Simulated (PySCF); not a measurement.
NMR shielding calculation of C₃H₇BrOSi

C₃H₇BrOSi, computed with GIAO PBE0/pcSseg-1 NMR shielding, non-relativistic, gas phase (PySCF 2.14.0).

The geometry comes from this level: GFN2-xTB. Figures and captions count atoms from 1; the log counts them from 0 in places.

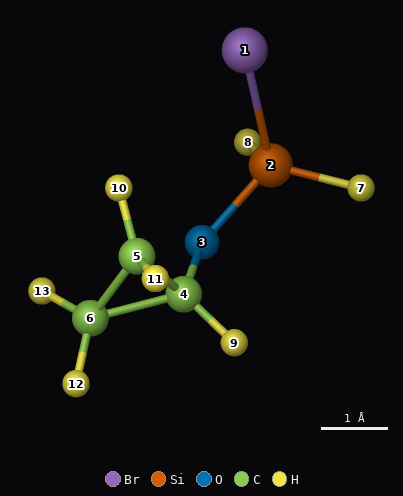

*The input geometry (ball-and-stick view, seen at a tilt; atoms are numbered from 1 in the order of the input).*

Bond lengths as drawn: Br–Si 2.21 Å, C–C 1.49 to 1.50 Å, C–H 1.08 to 1.09 Å, C–O 1.38 Å, H–Si 1.44 to 1.45 Å and O–Si 1.61 Å.

### Input
```
{"job": {"kind": "nmr", "xc": "PBE0", "basis": "pcSseg-1"}, "charge": 0, "multiplicity": 1}
Br     1.704273     2.407771    -0.878165
Si     2.171074     0.368093    -0.155144
O      0.861702    -0.560073    -0.170727
C     -0.350469    -0.535844     0.497258
C     -1.385490     0.481897     0.134881
C     -1.572921    -0.958666    -0.251125
H      2.729367     0.585301     1.169413
H      2.985669    -0.281638    -1.155598
H     -0.246658    -0.820999     1.539584
H     -1.149941     1.184990    -0.649078
H     -1.991530     0.895079     0.926032
H     -2.311707    -1.550086     0.266313
H     -1.447757    -1.215339    -1.291370
```

The first line tells a small driver script what to run in PySCF; the rest is the geometry in Å.

Machine: 1 CPU thread, shared host.

Launched with:
```bash
OMP_NUM_THREADS=1 python <driver script> task.json out
```

### The program's output
```
coarse grid: 51768 points
cycle   1  E = -3056.4019931780  dE = -3.289e-01  |g| = 9.354e-01  |ddm| = 3.322e+00
cycle   2  E = -3056.2951541093  dE =  1.068e-01  |g| = 1.061e+00  |ddm| = 1.307e+00
cycle   3  E = -3056.4788337623  dE = -1.837e-01  |g| = 2.757e-01  |ddm| = 1.035e+00
cycle   4  E = -3056.4912418675  dE = -1.241e-02  |g| = 5.740e-02  |ddm| = 2.248e-01
cycle   5  E = -3056.4919186750  dE = -6.768e-04  |g| = 1.779e-02  |ddm| = 6.218e-02
cycle   6  E = -3056.4919887104  dE = -7.004e-05  |g| = 2.517e-03  |ddm| = 1.480e-02
cycle   7  E = -3056.4919893457  dE = -6.353e-07  |g| = 6.934e-04  |ddm| = 2.483e-03
final grid: 107440 points
cycle   8  E = -3056.4920541260  dE = -3.082e-08  |g| = 7.695e-04  |ddm| = 1.904e-03
cycle   9  E = -3056.4920540936  dE =  3.234e-08  |g| = 8.778e-04  |ddm| = 1.338e-03
cycle  10  E = -3056.4920542320  dE = -1.384e-07  |g| = 7.662e-05  |ddm| = 6.622e-04
cycle  11  E = -3056.4920542331  dE = -1.024e-09  |g| = 1.072e-05  |ddm| = 6.280e-05
cycle  12  E = -3056.4920542331  dE = -3.001e-11  |g| = 5.569e-06  |ddm| = 1.463e-05
```

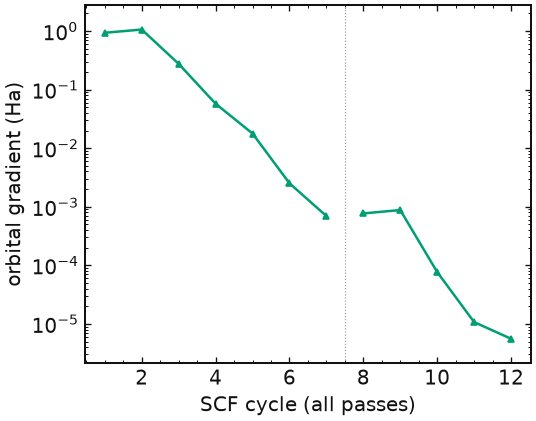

*Convergence of the self-consistent field: orbital gradient against the SCF cycle. The dotted line marks the change from a coarse to the final integration grid.*

The first 7 cycles use a coarse grid, the final grid takes over at cycle 8, and the field converges after 12 cycles in all.

```
converged SCF energy = -3056.4920542331

GIAO shielding tensors (ppm)
atom      isotropic    diamagn.    paramagn.     s11        s22        s33       span
  0 Br    2587.241    3126.879    -539.638   2227.095   2709.713   2824.916    597.821
  1 Si     367.555     878.812    -511.258    328.503    358.263    415.899     87.396
  2 O      271.515     396.596    -125.081    228.094    261.375    325.077     96.983
  3 C      136.228     243.340    -107.112     90.830    109.401    208.455    117.625
  4 C      178.647     251.900     -73.253    147.369    174.347    214.225     66.856
  5 C      179.243     254.030     -74.787    146.829    174.407    216.491     69.662
  6 H       25.820      28.228      -2.408     20.842     24.552     32.067     11.225
  7 H       26.334      28.294      -1.960     21.162     24.951     32.889     11.726
  8 H       28.029      30.073      -2.045     21.587     27.136     35.364     13.777
  9 H       30.338      31.636      -1.297     24.431     28.088     38.496     14.065
 10 H       31.283      30.781       0.502     25.641     26.981     41.226     15.585
 11 H       31.194      30.151       1.043     25.296     26.715     41.571     16.275
 12 H       30.980      30.986      -0.006     25.248     29.030     38.661     13.413
```

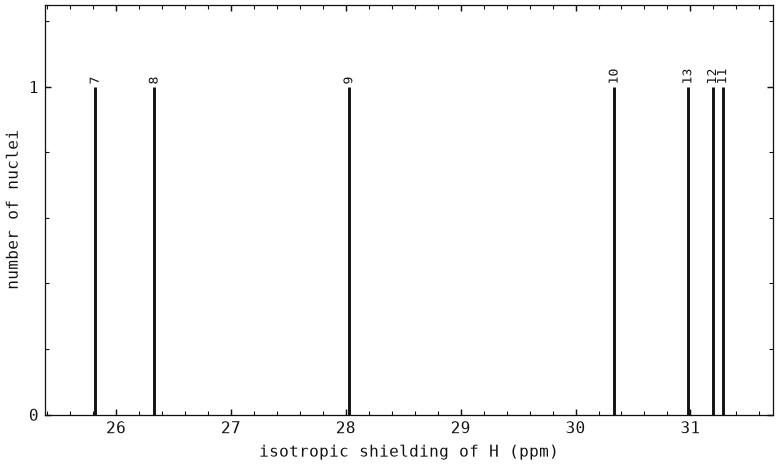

*Isotropic shieldings of the hydrogen nuclei in this fixed geometry, labelled by atom number; shielding grows to the right, so chemical shift grows to the left.*

The least shielded is H7 (25.8 ppm), the most shielded H11 (31.3 ppm).

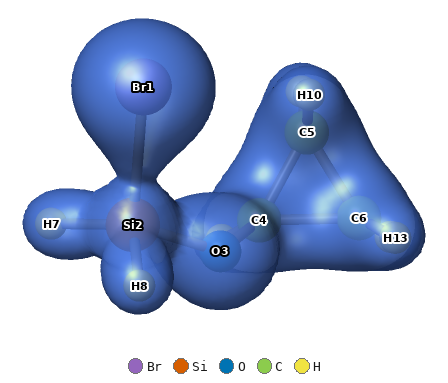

*Isosurface of the total electron density at 0.5 e/Å³ (blue), seen at an oblique angle.*

At this value the surface is in one piece. On the grid the lowest density along these lines, outside the cores, is 1.8 e/Å³ (C–O, 1.38 Å), 1.7 e/Å³ (C–C, 1.49 Å), 1 e/Å³ (Si–O, 1.61 Å) and 0.59 e/Å³ (Si–Br, 2.21 Å).

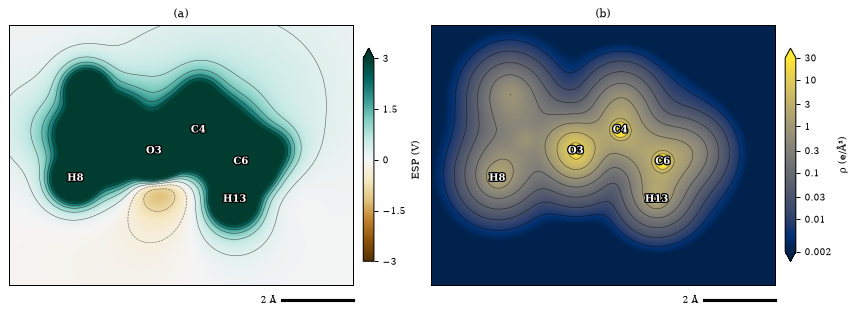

*(a) electrostatic potential; (b) total electron density on the plane of atoms C4, C6 and H13.*

Atoms in the plane: O, C and H. C–O (1.38 Å): ρ is about 2.1 e/Å³ halfway, with its minimum of 1.8 e/Å³ about 0.5 Å from C. C–H (1.08 Å): ρ is about 2 e/Å³ halfway.

### Key numbers

| quantity | value |
| --- | --- |
| outcome | converged |
| total energy | −3056.492054 hartree |
| HOMO | −7.83 eV |
| LUMO | 0.48 eV |
| dipole moment | 1.75 D |
| isotropic shielding, Br | 2587.2 ppm |
| isotropic shielding, Si | 367.6 ppm |
| isotropic shielding, O | 271.5 ppm |
| isotropic shielding, C | 136.2 to 179.2 ppm |
| isotropic shielding, H | 25.8 to 31.3 ppm |
| wall time | 41 s |
| peak memory | 0.86 GiB |

Spin–orbit coupling is left out, which matters for the heavy atoms.

Hardware: one thread of Arm Neoverse N1. The machine was shared with other jobs.
